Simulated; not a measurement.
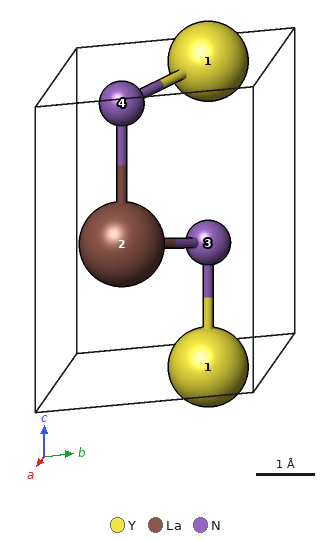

The structure (ball-and-stick view of the cell of the calculation, seen slightly off an axis; atoms are numbered from 1 in the order of the input). An atom can appear more than once, as a periodic image.

**Wannier-function calculation of LaYN2**

- system: LaYN2 (4 atoms in the cell)
- method: maximally localised Wannier functions of PBE bands, plane waves, PAW, no spin polarisation

The structure was built on a prototype by a generator; it need not be a known phase. The geometry comes from this level: r2SCAN. It belongs to a series of runs on one base structure; here: metal d and anion p, disentangled. Figures and captions count atoms from 1; the log counts them from 0 in places.

**Output**
```
La: projections on atomic orbitals take those of the free atom [Kr 4d10] 4f0 5s2 5p6 5d1 6s2, of charge +0.00 (hamiltonian.pseudopotentials.projection_atoms); the dataset's partial waves leave at most 1.9e-5 of an orbital's norm unspanned inside its sphere
scf.n_extra_bands = 16 over 16 filled bands (N_el = 32.0): the run solves 32 bands
Engine: dft, aarch64-unknown-linux-gnu
Pseudopotentials: kind: paw
Pseudopotential: Y, paw, valence charge 11, recommended cutoff 420 eV (normal), Y.paw
Pseudopotential: La, paw, valence charge 11, recommended cutoff 420 eV (normal), La.paw
Pseudopotential: N, paw, valence charge 5, recommended cutoff 420 eV (normal), N.paw
Functional definition: PBE
  parameter kappa = 0.804
  parameter beta = 0.06672455060314922
  exchange = pbe_x(kappa = kappa, mu = beta*pi^2/3)
  correlation = pbe_c(beta = beta)
Crystal: 4 atoms, lattice volume = 78.805 Å³
Basis set: ecut = 420 eV, 1519 PW (Γ)
Bands: 32, of which v1, the nominal top of the filled ones, is band 16 counted from 1 (15 counted from 0)
Symmetry: 6 space group operations
Space group: P3m1 (ITA 156), of the structure as read, at distance tolerance 4.3e-5 Å
k-points: 24 of 144 (time reversal used)
Non-local potential: Y, projectors of the file, l = 0: 3, l = 1: 2, l = 2: 2, l = 3: 1
Non-local potential: La, projectors of the file, l = 0: 3, l = 1: 2, l = 2: 2, l = 3: 3
Non-local potential: N, projectors of the file, l = 0: 2, l = 1: 2, l = 2: 1
PAW form: soft (Blöchl's): semilocal exchange-correlation on the pseudo side does not see the compensation charge
PAW one-centre angular grid: Y, 590 points (default); XC on 64 Gauss nodes
PAW one-centre angular grid: La, 590 points (default); XC on 64 Gauss nodes
PAW one-centre angular grid: N, 110 points (default); XC on 64 Gauss nodes
Initial density: superposition of atomic densities (neutral atoms: chi_scale 0, normalization atom), corrected by the library's trained network
Initial wavefunctions: pseudopotential atomic-orbital guess
Functional: x = pbe(κ = 0.804, μ = 0.2195149727645171), c = pbe(β = 0.06672455060314922)
SCF iter   1: F=—  HF=-10872.361346 eV  |F-HF|=—  |Δ(HF+E_count)|=         —  Δρ=2.58e-3  dr2=7.35e-3  ethr=1.77e-3  ⟨swp⟩=4.1  Hψ=2412  notcnv=0  defer=314
preconditioner: auto → Resta (q_TF=auto, 2.348 Å⁻¹)  ε∞=3.2  [insulator: Δε(μ)=1.804 eV  Ē_g=14.875 eV  n_scr=22 (ndim 8)  ℏωp=22.1 eV  f_vac=0.005  ε∞_Penn≈3.2]
SCF iter   2: F=—  HF=-10872.360662 eV  |F-HF|=—  |Δ(HF+E_count)|=   6.84e-4  Δρ=1.38e-3  dr2=1.36e-3  ethr=2.30e-5  ⟨swp⟩=2.0  Hψ=1332  notcnv=0  defer=334
SCF iter   3: F=—  HF=-10872.360825 eV  |F-HF|=—  |Δ(HF+E_count)|=   1.64e-4  Δρ=7.13e-4  dr2=4.44e-4  ethr=4.25e-6  ⟨swp⟩=2.0  Hψ=844  notcnv=0  defer=334
SCF iter   4: F=—  HF=-10872.360910 eV  |F-HF|=—  |Δ(HF+E_count)|=   8.48e-5  Δρ=2.42e-4  dr2=3.83e-5  ethr=1.39e-6  ⟨swp⟩=2.0  Hψ=718  notcnv=0  defer=334
SCF iter   5: F=—  HF=-10872.360938 eV  |F-HF|=—  |Δ(HF+E_count)|=   2.79e-5  Δρ=7.81e-5  dr2=5.11e-6  ethr=1.20e-7  ⟨swp⟩=2.4  Hψ=921  notcnv=0  defer=332
SCF iter   6: F=—  HF=-10872.360938 eV  |F-HF|=—  |Δ(HF+E_count)|=   1.25e-7  Δρ=4.12e-5  dr2=1.77e-6  ethr=1.60e-8  ⟨swp⟩=2.0  Hψ=714  notcnv=0  defer=331
SCF iter   7: F=—  HF=-10872.360938 eV  |F-HF|=—  |Δ(HF+E_count)|=   1.44e-7  Δρ=1.66e-5  dr2=3.07e-7  ethr=5.53e-9  ⟨swp⟩=2.0  Hψ=639  notcnv=0  defer=332
SCF iter   8: F=-10872.360939 eV  HF=-10872.360939 eV  |F-HF|=2.65e-9  |Δ(HF+E_count)|=   8.64e-8  Δρ=4.84e-6  dr2=2.75e-8  ethr=3.13e-10  ⟨swp⟩=8.0  Hψ=3621  notcnv=0
SCF 1 converged in 8 iterations: F = -10872.360939 eV  dr2 = 2.75e-8
  greatest PAW one-centre occupation: 0.993 electrons in one spin orbital (limit 2), on the Y atom at site 0 (counted from 0), in its partial waves of l = 0
```

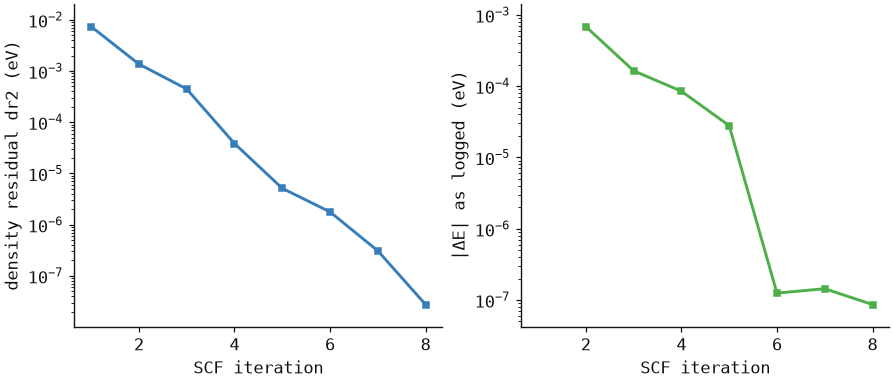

Convergence of the self-consistent field: density residual dr2 and size of the energy change against the SCF iteration. The residual falls at every step.

```
NSCF: frozen V_eff on 93 k-points
NSCF: frozen V_eff on 26 k-points
the Wannier pass solved 26 of the 144 points of its mesh, and has the states at the others by symmetry: states obtained by the crystal's operations at points that were solved too leave a residual of 2.27e-13 eV (read by the count's bands and the next), within 5.56e-6 eV
NSCF: frozen V_eff on 26 k-points
the Wannier pass solved 26 of the 144 points of its mesh, and has the states at the others by symmetry: states obtained by the crystal's operations at points that were solved too leave a residual of 3.37e-13 eV (read by the count's bands and the next), within 5.56e-6 eV
SCF converged after 8 iterations
Free energy (F): -10872.360939 eV
Harris-Foulkes:  -10872.360939 eV  (|F-HF|=2.65e-9)
Internal energy: -10872.360939 eV  (E = F + TS)
E sigma→0 (E₀):  -10872.360939 eV
Fermi energy:    9.075488 eV
--- Per-component energies (eV) ---
  E_band       = -121.055810
  E_kinetic    = 758.674468
  E_local      = -1386.471182  (includes V_loc(G=0)·N_el)
  E_nonlocal   = 236.888086
  E_hartree    = 463.190617
  E_xc         = -435.261995
  E_vxc        = -502.426742  (∫ρ·V_xc dr)
  E_paw        = -8495.615053  (= ΣΔE_a)
  E_vpaw       = -154.105228  (= ΣTr[D̂ρ^β])
  E_aug_tail   = 0.000186  (compensation charges beyond the density's cutoff)
  E_ewald      = -2013.766066
  E_smearing   = -0.000000  (= −TS)
  E_closure    = 0.000000  (closes the sum)
  Σ components = -10872.360939   (vs F -10872.360939, Δ=0.00e0)
--- Band table (eV; the first three rows and the last of 24) ---
  k-point 0: bands = ["-31.5315", "-21.3370", "-11.8140", "-11.5079", "-11.5079", "-5.3983", "-4.9950", "-4.9950", "-2.6525", "-2.3289", "7.1531", "7.1531", "7.7734", "7.7734", "8.1162", "8.9746", "10.8894", "12.4639", "12.4639", "12.9819", "13.6290", "13.6290", "13.6486", "13.7250", "13.7250", "13.8146", "14.9552", "15.6088", "15.6088", "15.7930", "16.8968", "17.6353"]
  k-point 1: bands = ["-31.5314", "-21.3381", "-11.8039", "-11.5073", "-11.5073", "-5.5870", "-4.9962", "-4.9962", "-2.5132", "-2.0791", "7.1542", "7.1542", "7.5735", "7.6628", "7.6628", "8.2506", "11.4453", "12.8149", "12.8149", "13.0304", "13.5273", "13.5273", "13.6294", "13.8146", "14.0114", "14.0114", "15.0737", "15.5168", "15.5168", "16.0144", "17.5027", "17.5027"]
  k-point 2: bands = ["-31.5313", "-21.3391", "-11.7937", "-11.5067", "-11.5067", "-5.7495", "-4.9974", "-4.9974", "-2.4236", "-1.7930", "7.1697", "7.1729", "7.1729", "7.5393", "7.5393", "7.6256", "11.9883", "12.6353", "13.2339", "13.2339", "13.4336", "13.4336", "13.8005", "13.8147", "14.7619", "14.7619", "14.7937", "14.7937", "14.9780", "16.7481", "17.3667", "17.3667"]
  k-point 23: bands = ["-31.5173", "-21.2408", "-11.8026", "-11.7694", "-11.6294", "-6.4815", "-5.5336", "-5.3857", "-1.4003", "-0.7111", "6.8036", "7.2331", "8.0139", "8.0489", "8.0925", "9.0755", "11.6332", "11.7718", "12.8815", "13.3917", "13.4319", "13.6543", "13.7248", "13.7558", "14.0395", "14.3794", "15.1692", "15.1877", "15.5501", "16.0872", "16.9843", "17.5441"]
Wannier search: line search 1 of at most 3000: gauge-dependent spread (as the search counts it) 11.0839007 Å², largest recent change 3.2e1 Å² and fall left 3.3e0 Å² against conv_tol 1.0e-8 Å², 0 stops escaped
WARN: [file] 146 periodic images of 146 elements of H(R) lie 4.88e-4 to 1.95e-3 Å beyond their element's nearest image, near the 9.77e-4 Å window within which an element is shared among its images; whether they share it moves the interpolated H(k) by 4.0e-3 eV (Frobenius norm, root mean square over the Brillouin zone); at the model's own mesh points H(k) does not change
```

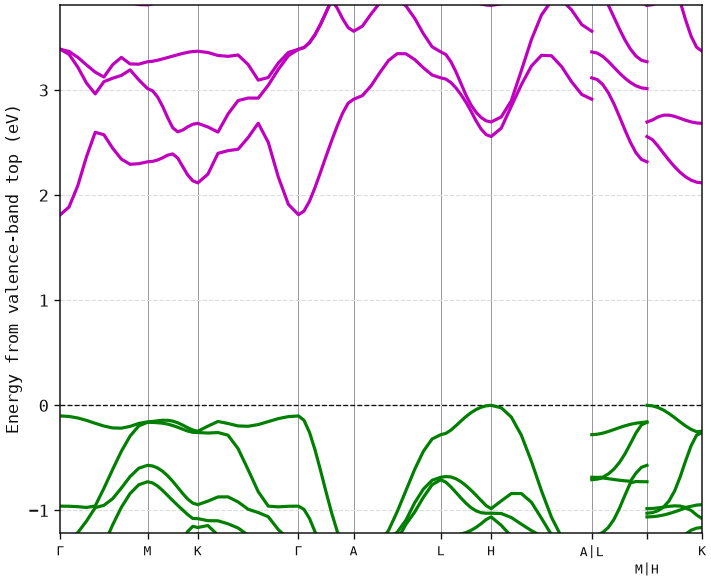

Band structure along Γ–M–K–Γ–A–L–H–A|L–M|H–K, with energies from the valence-band top. There is a gap of 1.81 eV on this path, indirect, from H to Γ.

This output came from the following input.

**Input file**
```yaml
crystal:
  lattice:
    - [4.0515511915, 0.0, 0.0]
    - [-2.0257755957, 3.5087462565, 0.0]
    - [0.0, 0.0, 5.5434424525]
  atoms:
    - { symbol: "Y", position: [0.3333333333, 0.6666666667, -0.0232467171] }
    - { symbol: La, position: [0.6666666667, 0.3333333333, 0.4648607815] }
    - { symbol: "N", position: [0.3333333333, 0.6666666667, 0.3833810853] }
    - { symbol: "N", position: [0.6666666667, 0.3333333333, 0.9250048503] }
kpoints:
  mp_grid: { grid: [6, 6, 4] }
  band_path:
    path:
      - [[0.0, 0.0, 0.0], [0.5, 3.581844200357e-18, -2.589744466691e-18], [0.3333333333333, 0.3333333333333, -1.726496311128e-18], [0.0, 0.0, 0.0], [-1.079381378264e-35, -1.914527119548e-35, 0.5], [0.5, 3.922602920064e-18, 0.5], [0.3333333333333, 0.3333333333333, 0.5], [-1.079381378264e-35, -1.914527119548e-35, 0.5]]
      - [[0.5, 3.922602920064e-18, 0.5], [0.5, 3.581844200357e-18, -2.589744466691e-18]]
      - [[0.3333333333333, 0.3333333333333, 0.5], [0.3333333333333, 0.3333333333333, -1.726496311128e-18]]
    npoints: 10
hamiltonian:
  xc: pbe
scf:
  occupations: { method: fixed }
  n_extra_bands: 16
output:
  forces: false
  stress: false
  eigenvalues: true
  wannier:
    kmesh: [6, 6, 4]
    projections:
      - { species: "Y", l: d, shell: 4 }
      - { species: La, l: d, shell: 5 }
      - { species: "N", l: p, shell: 2 }
    minimise: true
    write_hr: true
    conv_tol: 1.0e-08
    max_iter: 3000
    disentanglement: { window: [-0.92, 19.89], frozen_window: [3.08, 11.89] }
```

**File wannier.win**
```
! dft wannier90 interface
! projections by site (counted from 0) and shell: 0 4D, 1 5D, 2 2P, 3 2P
! states of the run's bands (counted from 1): 1-36
num_bands = 36
num_wann  = 16
num_iter  = 2000
conv_tol = 1e-8
conv_window = 5
dis_win_min = -0.92
dis_win_max = 19.89
dis_froz_min = 3.08
dis_froz_max = 11.89
dis_num_iter = 10000
guiding_centres = true
write_hr = true

begin unit_cell_cart
Ang
        4.051551191458366  -2.8867506440883697e-11                      0.0
       -2.025775595704183       3.5087462565504888                      0.0
                      0.0                      0.0             5.5434424525
end unit_cell_cart

begin atoms_frac
Y        0.33333333333333326       0.6666666666666666            -0.0232467171
La        0.6666666666666666       0.3333333333333333             0.4648607815
N        0.33333333333333326       0.6666666666666666             0.3833810853
N         0.6666666666666666       0.3333333333333333             0.9250048503
end atoms_frac

mp_grid = 6 6 4
```

Command:
```bash
dft run input.yaml --threads 4 --pin off --max-ram 3686MiB --backend cpu --events-out ev --progress --plain --runs-dir out
```

**Results in brief**

```json
{"quantity": "outcome", "value": "converged"}
{"quantity": "space group (tolerance 0.01 Å)", "value": "P3m1 (156)"}
{"quantity": "electrons treated", "value": "32"}
{"quantity": "free energy", "value": "−10872.3609 eV"}
{"quantity": "total spread of the Wannier functions", "value": "31.466 Å²"}
{"quantity": "Fermi energy", "value": "9.075 eV"}
{"quantity": "gap on the k-point mesh", "value": "1.81 eV"}
{"quantity": "hardware", "value": "4 threads of Arm Neoverse V2, 24 GiB of memory available, shared host"}
{"quantity": "wall time", "value": "16 s (CPU time 60 s)"}
{"quantity": "peak memory", "value": "0.51 GiB"}
```
